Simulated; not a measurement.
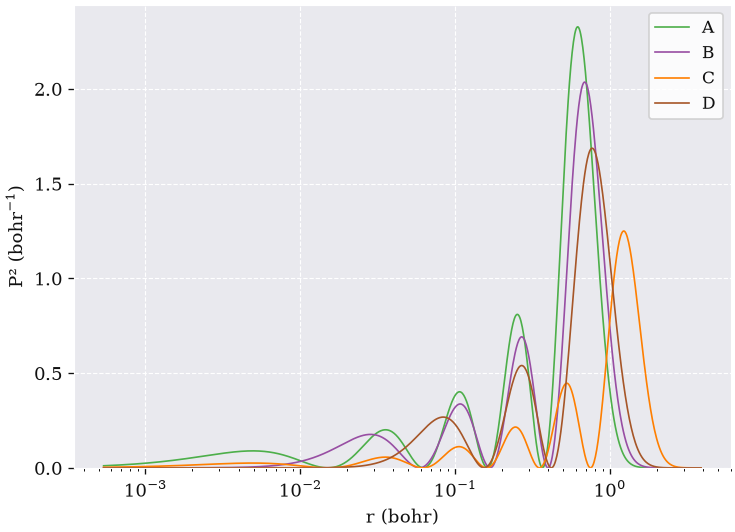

System: Np¹³⁺ (Z = 93, 80 electrons), configuration [Xe] 4f14 5d10 6s2. The calculation used the in-house radial solver at this level: scalar-relativistic Kohn-Sham, BLYP, spin-polarised, spherical densities, point nucleus.

The plot shows the radial probability densities P² of 5d, 6s, 5p and 5s.

Q: Which curve belongs to which orbital?

Answer: A is 5s; B is 5p; C is 6s; D is 5d. 5s: outer maximum at 0.618 bohr, ⟨r⟩ = 0.647 bohr, 4 nodes, eigenvalue −531.9 eV; 5p: outer maximum at 0.686 bohr, ⟨r⟩ = 0.724 bohr, 3 nodes, eigenvalue −421.3 eV; 5d: outer maximum at 0.767 bohr, ⟨r⟩ = 0.827 bohr, 2 nodes, eigenvalue −305.1 eV; 6s: outer maximum at 1.23 bohr, ⟨r⟩ = 1.26 bohr, 5 nodes, eigenvalue −229.7 eV.

Cost: the run behind this took 0.43 s on one thread (processor not recorded).
